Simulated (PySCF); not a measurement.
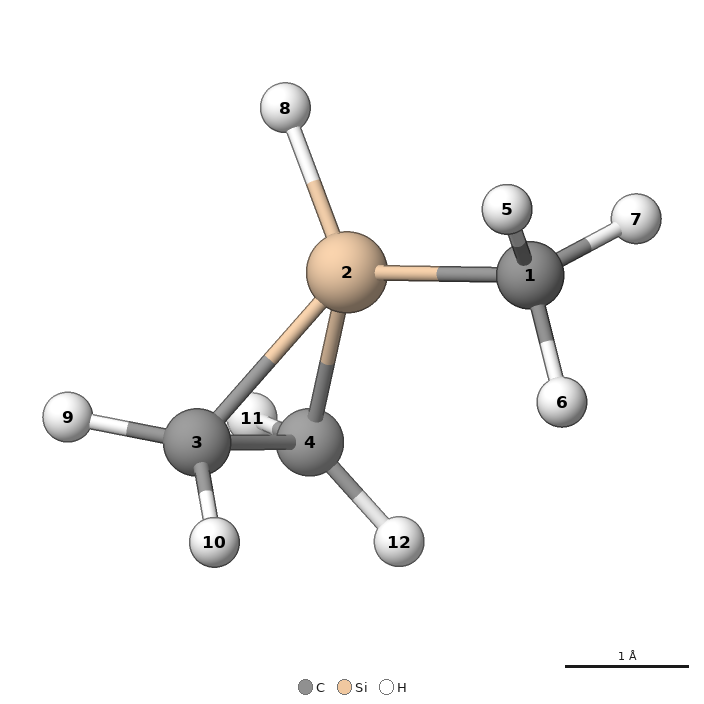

Orthographic view with a scale bar. The geometry was computed by an optimisation with PBE0-D3(BJ)/def2-SVP. No frequency run is at hand to confirm it as a minimum.

Write Cartesian coordinates in Å in the frame of the picture: x to the right, y up, z towards the viewer, origin at the mean of the atomic positions.

```xyz
12
C3H8Si
C    1.40   0.67   1.04
Si  -0.10   0.70  -0.07
C   -1.33  -0.70  -0.03
C   -0.40  -0.70  -1.26
H    1.21   1.21   1.98
H    1.66  -0.37   1.29
H    2.27   1.14   0.55
H   -0.60   2.05  -0.44
H   -2.39  -0.49  -0.21
H   -1.18  -1.52   0.69
H   -0.88  -0.49  -2.23
H    0.33  -1.51  -1.32
```

Timing: the PBE0-D3(BJ)/def2-SVP geometry optimisation behind this (12 atoms in its input) took 43 s of wall time on one thread of Arm Neoverse N1, with a peak memory of 0.41 GiB. The host was shared with other jobs.
